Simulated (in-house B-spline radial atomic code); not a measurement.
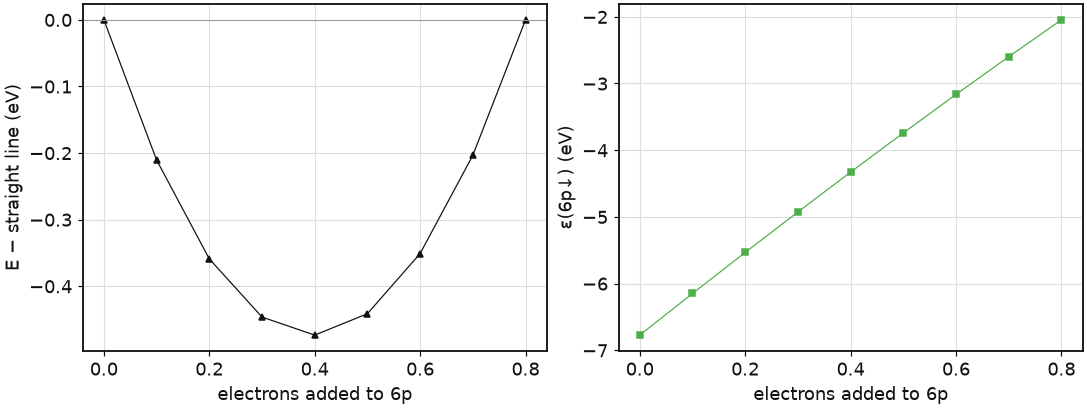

The calculation used an in-house B-spline radial code at this level: scalar-relativistic (spin-free one-electron X2C) PBE0, spin-polarised, spherical fractional occupations, Fermi nucleus, basis-set limit. The occupation of the 6p shell is varied from At ([Xe] 4f14 5d10 6s2 6p5 (high spin)) to At with charge -0.8 ([Xe] 4f14 5d10 6s2 6p5.8 (6p: 3 up, 2.8 down)), with spherical fractional occupations. The plot shows the total energy less the straight line between the end points, and the eigenvalue of 6p↓.

### Is the energy convex or concave in the occupation, and by how much?

The curve is convex (below the straight line), with the largest deviation among the points computed, −0.47 eV, at 0.4. The eigenvalue, which is the slope of the energy (Janak's theorem), moves from −6.77 eV at 0 to −2.05 eV at 0.8. Convexity is the mark of the delocalisation error, which puts fractional charges too low; for p, d and f shells the spherical spreading of the fraction adds to it. One end point is itself fractional, so the deviation from the line between whole numbers would be larger. Exact exchange at spherical fractional occupations leaves self-interaction in partly filled shells, which adds to the curvature.

Timing: 9 timed runs behind this needed 0.35 to 0.5 s of wall time each (median 0.43 s), on one thread (processor not recorded).
